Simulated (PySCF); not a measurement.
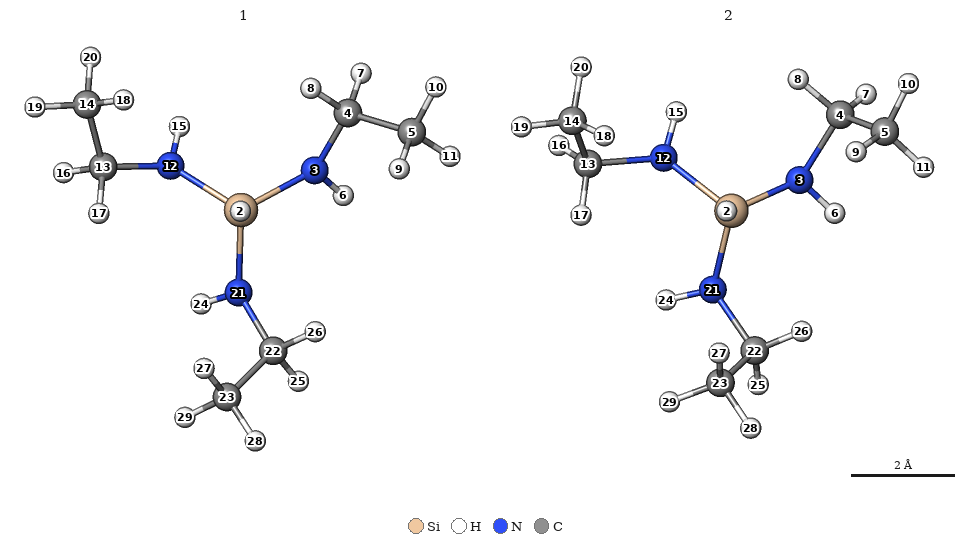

Two geometries of C6H19N3Si, drawn at one scale. One is the start of a relaxation, the other its converged end. The picture is a ball-and-stick view, seen face on.

The calculation used PySCF, PBE0-D3(BJ)/def2-SVP geometry optimisation, gas phase. 

Which geometry has the lower energy?

Answer. Structure 1 is the relaxed one. The start comes from GFN2-xTB. Its atoms were then displaced at random by about 0.03 Å. An H atom moves most after the best rigid fit: 0.73 Å. Largest moves by element: H 0.73 Å, C 0.36 Å, N 0.23 Å, Si 0.12 Å. Near-neighbour distances that change, for instance: C–N 1.582 → 1.443 Å, N–Si 1.617 → 1.726 Å, C–N 1.527 → 1.443 Å, C–H 1.030 → 1.104 Å. Among the angles between lasting bonds that change: H–C–H 116.0° → 105.1°, H–C–H 98.0° → 108.4°, H–Si–N 118.8° → 109.2°. Among other motions, groups turn about N–Si by about 25°, N–Si by about 20°. After 15 geometry steps the energy has fallen by 197.5 kJ/mol. Cost: 3.8 min on 2 threads of Intel(R) Xeon(R) 6975P-C (shared host).
